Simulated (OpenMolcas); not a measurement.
## Excited-state calculation of CO₂ (part 1 of 3)

The run: excited-state calculation of CO₂, SMILES O=C=O. Method and program: CASPT2/6-31G** (OpenMolcas 26.06).

The geometry comes from this level: PBE0-D4/def2-TZVP.

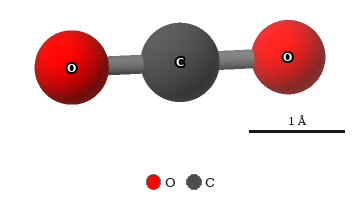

Figure 1. The structure as given in the input (ball-and-stick view, seen at a tilt). Bond lengths as drawn: C–O 1.16 Å.

Input file:
```
&GATEWAY
 Coord
 struct.xyz
 Basis
 6-31G**
 Group
 NoSym

&SEWARD

&RASSCF
 FileOrb
 $CurrDir/step2.RasOrb
 Spin
 1
 Nactel
 10 0 0
 Inactive
 6
 Ras2
 10
 CIRoot
 3 3 1
 OrbListing
 Nothing
 OrbAppear
 Compact

&CASPT2
 Multistate
 all
 Imaginary
 0.2

&RASSI
 NrOfJobIphs
 1 all
 IphNames
 JOBMIX
 EJob
```

File struct.xyz:
```
3

O      0.371620    -1.091900     0.088230
C      0.000120     0.000050     0.000070
O     -0.371750     1.091850    -0.088290
```

Hardware: 1 thread of Arm Neoverse N1, 16 GiB of memory available, shared host.

Command:
```bash
export MOLCAS_MEM=1860
pymolcas step3.input > step3.log
```

Log:
```
--- Start Module: gateway ---

                                              &GATEWAY

                       available to each process: 1.9 GB of memory, 1 thread

++    Symmetry information:
      ---------------------

                    Character Table for C1

                             E
                    a        1  x, y, xy, Rz, z, xz, Ry, yz, Rx, I
--

++    Basis set information:
      ----------------------

      Basis set label: O.6-31G**.........

      Electronic valence basis set:
      ------------------
      Associated Effective Charge   8.000000 au
      Associated Actual Charge      8.000000 au
      Nuclear Model: Point charge

      Shell  nPrim  nBasis  Cartesian Spherical Contaminant
         s      10       3        X
         p       4       2        X
         d       1       1        X

      Basis set label: C.6-31G**.........

      Electronic valence basis set:
      ------------------
      Associated Effective Charge   6.000000 au
      Associated Actual Charge      6.000000 au
      Nuclear Model: Point charge

      Shell  nPrim  nBasis  Cartesian Spherical Contaminant
         s      10       3        X
         p       4       2        X
         d       1       1        X

      Basis set label: O.6-31G**.........

      Electronic valence basis set:
      ------------------
      Associated Effective Charge   8.000000 au
      Associated Actual Charge      8.000000 au
      Nuclear Model: Point charge

      Shell  nPrim  nBasis  Cartesian Spherical Contaminant
         s      10       3        X
         p       4       2        X
         d       1       1        X
--

++    Molecular structure info:
      -------------------------

                    ************************************************
                    **** Cartesian Coordinates / bohr, angstrom ****
                    ************************************************

     Center  Label                x              y              z                     x              y              z
        1      O1               0.702260      -2.063392       0.166731              0.371620      -1.091900       0.088230
        2      C2               0.000227       0.000094       0.000132              0.000120       0.000050       0.000070
        3      O3              -0.702506       2.063297      -0.166844             -0.371750       1.091850      -0.088290

                    ***************************************
                    *    InterNuclear Distances / bohr    *
                    ***************************************

               1 O1            2 C2            3 O3
    1 O1       0.000000
    2 C2       2.185997        0.000000
    3 O3       4.371979        2.185983        0.000000

                    *******************************************
                    *    InterNuclear Distances / angstrom    *
                    *******************************************

               1 O1            2 C2            3 O3
    1 O1       0.000000
    2 C2       1.156780        0.000000
    3 O3       2.313552        1.156772        0.000000

                    **************************************
                    *    Valence Bond Angles / degree    *
                    **************************************
                          Atom centers                 Phi
                      1 O1       2 C2       3 O3       179.98
--

            Nuclear Potential Energy             58.55471184 au

--- Stop Module: gateway /rc=_RC_ALL_IS_WELL_ ---

--- Start Module: seward ---

                                              &SEWARD

                       available to each process: 1.9 GB of memory, 1 thread

               SEWARD will generate:
                  Multipole Moment integrals up to order  2
                  Kinetic Energy integrals
                  Nuclear Attraction integrals (point charge)
                  One-Electron Hamiltonian integrals
                  Velocity integrals
                  Orbital angular momentum around ( -0.0000  -0.0000  -0.0000 )
                  Velocity quadrupole around ( -0.0000  -0.0000  -0.0000 )
                  Two-Electron Repulsion integrals

                   Integrals are discarded if absolute value <: 1.00E-14
                   Integral cutoff threshold is set to       <: 1.00E-16

            Nuclear Potential Energy             58.55471184 au

      Basis set specifications :
      Symmetry species         a
      Basis functions           45

--- Stop Module: seward /rc=_RC_ALL_IS_WELL_ ---
--- Module seward spent 1 second ---

--- Start Module: rasscf ---

                                              &RASSCF

                       available to each process: 1.9 GB of memory, 1 thread

      Header of the ONEINT file:
      --------------------------

      OrdInt status: non-squared

      Cartesian coordinates in angstrom:
      -----------------------------------------------------
      No.  Label        X            Y            Z
      -----------------------------------------------------
       1   O1         0.37162000  -1.09190000   0.08823000
       2   C2         0.00012000   0.00005000   0.00007000
       3   O3        -0.37175000   1.09185000  -0.08829000
      -----------------------------------------------------
      Nuclear repulsion energy =   58.55471184

++    Wave function specifications:
      -----------------------------

      Number of closed shell electrons          12
      Number of electrons in active shells      10
      Max number of holes in RAS1 space          0
      Max nr of electrons in RAS3 space          0
      Number of inactive orbitals                6
      Number of active orbitals                 10
      Number of secondary orbitals              29
      Spin quantum number                      0.0
      State symmetry                             1
--

++    Orbital specifications:
      -----------------------

      Symmetry species                           1
                                                 a
      Frozen orbitals                            0
      Inactive orbitals                          6
      Active orbitals                           10
      RAS1 orbitals                              0
      RAS2 orbitals                             10
      RAS3 orbitals                              0
      Secondary orbitals                        29
      Deleted orbitals                           0
      Number of basis functions                 45
--

++    CI expansion specifications:
      ----------------------------

      Number of CSFs                         19404
      Number of spin combinations            31878
      Number of determinants                 63504
      Number of root(s) required                 3
      Root chosen for geometry opt.              3
      CI roots used                              1     2     3
      weights                                0.333 0.333 0.333
      highest root included in the CI            3
      max. size of the explicit Hamiltonian    200
--

++    Optimization specifications:
      ----------------------------

      RASSCF algorithm: Conventional
      Maximum number of macro iterations       200
      Maximum number of SX iterations          100
      Threshold for RASSCF energy            1.000E-08
      Threshold for max MO rotation          1.000E-01
      Threshold for max BLB element          1.000E-04
      Level shift parameter                  5.000E-01
      Make Quasi-Newton update
--

      The MO-coefficients are taken from the file:
      step2.RasOrb
      Title: RASSCF average (pseudo-natural) orbitals

      Total molecular charge    0.00

      ************************************************************************************************************************
      *                                            Wave function control section                                             *
      ************************************************************************************************************************

                                         RASSCF iterations: Energy and convergence statistics
                                         ----------------------------------------------------

          iter iter root      energy       change     param      element    value   shift minimum  type update hh:mm:ss
 Nr of preliminary CI iterations:   5
        1   1    6    0  -187.54917819    0.00E+00  -8.19E-04    8  23 1 -3.03E-04*  0.00   0.00    SX    NO    0:00:01
        2   1    5    0  -187.54917840   -2.14E-07* -1.94E-04   10  25 1  5.56E-05   0.00   0.00    SX    NO    0:00:00
        3   2    6    0  -187.54918275   -4.35E-06* -1.16E-04    8  23 1  1.16E-04*  0.00   0.00    SX    NO    0:00:00
        4   8    6    0  -187.54918650   -3.75E-06* -3.85E-04    8  23 1  1.59E-04*  0.00   0.00    SX    NO    0:00:01
        5   3    6    0  -187.54918658   -8.49E-08* -4.46E-04    4  24 1  9.91E-05   0.00   1.24    QN   YES    0:00:00
        6   4    5    0  -187.54918660   -2.06E-08* -8.11E-05    8  23 1 -7.05E-05   0.00   0.73    QN   YES    0:00:00
        7   3    5    0  -187.54918661   -7.49E-09   2.27E-04    6  24 1 -5.08E-05   0.00   0.90    QN   YES    0:00:00
      Convergence after  7 iterations
        8   3    5    0  -187.54918661   -3.61E-09   2.27E-04    3  39 1 -9.08E-06   0.00   0.90    QN   YES    0:00:01

      ************************************************************************************************************************
                                                      Wave function printout:
                       occupation of active orbitals, and spin coupling of open shells (u,d: Spin up or down)
      ************************************************************************************************************************

      Note: transformation to natural orbitals
      has been made, which may change the order of the CSFs.

      printout of CI-coefficients larger than  0.05 for root  1
      energy=    -187.777231
      conf/sym  1111111111     Coeff  Weight
             1  2222200000   0.95457 0.91120
            12  22u22d0000  -0.08775 0.00770
            27  2222020000  -0.08488 0.00720
            43  222udud000   0.08131 0.00661
           104  2220202000  -0.08929 0.00797
           162  2202220000  -0.06200 0.00384
           178  2ud22ud000   0.05401 0.00292
           209  2022202000  -0.05990 0.00359
           242  0222200200  -0.05507 0.00303
           252  222uudd000   0.10718 0.01149
           322  2uu22dd000   0.05211 0.00272

      printout of CI-coefficients larger than  0.05 for root  2
      energy=    -187.444552
      conf/sym  1111111111     Coeff  Weight
             7  222u2d0000   0.94726 0.89729
            72  2u22d20000   0.11085 0.01229
           117  22ud220000   0.07689 0.00591
           133  2u2d2ud000  -0.16410 0.02693
           302  2u2u2dd000   0.10032 0.01006
          1312  2udu22d000   0.06525 0.00426
          1393  202u2d2000  -0.09355 0.00875
          1435  ud2u2dud00  -0.05289 0.00280
          1478  022u2d0200  -0.05690 0.00324

      printout of CI-coefficients larger than  0.05 for root  3
      energy=    -187.425777
      conf/sym  1111111111     Coeff  Weight
             2  2222ud0000   0.70391 0.49548
             8  222u20d000   0.63113 0.39832
            57  22u2d20000   0.15537 0.02414
           134  2u2d202000  -0.15732 0.02475
           272  2u22udd000   0.06081 0.00370
           292  22uu2dd000   0.10060 0.01012
           793  2022ud2000  -0.07816 0.00611
          1272  220u22d000   0.07355 0.00541

      Natural orbitals and occupation numbers for root  1
      sym 1:   1.978154   1.978338   1.972358   1.956688   1.949676   0.067225   0.064471   0.022306   0.001630   0.009155

      Natural orbitals and occupation numbers for root  2
      sym 1:   1.978136   1.914711   1.986773   1.016170   1.973083   1.016609   0.073711   0.022619   0.007248   0.010939

      Natural orbitals and occupation numbers for root  3
      sym 1:   1.978553   1.949100   1.938428   1.544305   1.449500   0.600010   0.505922   0.022092   0.004850   0.007239

      ************************************************************************************************************************
      *                                                    Final results                                                     *
      ************************************************************************************************************************

++    Final optimization conditions:
      ------------------------------

      Average CI energy                            -187.54918661
      RASSCF energy for state  3                   -187.42577738
      Super-CI energy                                -0.00000000
      RASSCF energy change                            0.00000000
      Max change in MO coefficients              -2.003E-04
      Max non-diagonal density matrix element     2.271E-04
      Maximum BLB matrix element                 -9.078E-06
      (orbital pair   3,  39 in symmetry   1)
      Norm of electronic gradient            5.998E-02
--

      Final state energy(ies):
      ------------------------

::    RASSCF root number  1 Total energy:   -187.77723088
::    RASSCF root number  2 Total energy:   -187.44455159
::    RASSCF root number  3 Total energy:   -187.42577738
      Von Neumann Entropy (Root   1) =  0.55830

      Mulliken population analysis for root number:  1
      -----------------------------------------------

++    Molecular charges:
      ------------------
```

The OpenMolcas run behind this (3 atoms in its input) took 74 s on one thread of Arm Neoverse N1. The machine was shared with other jobs.
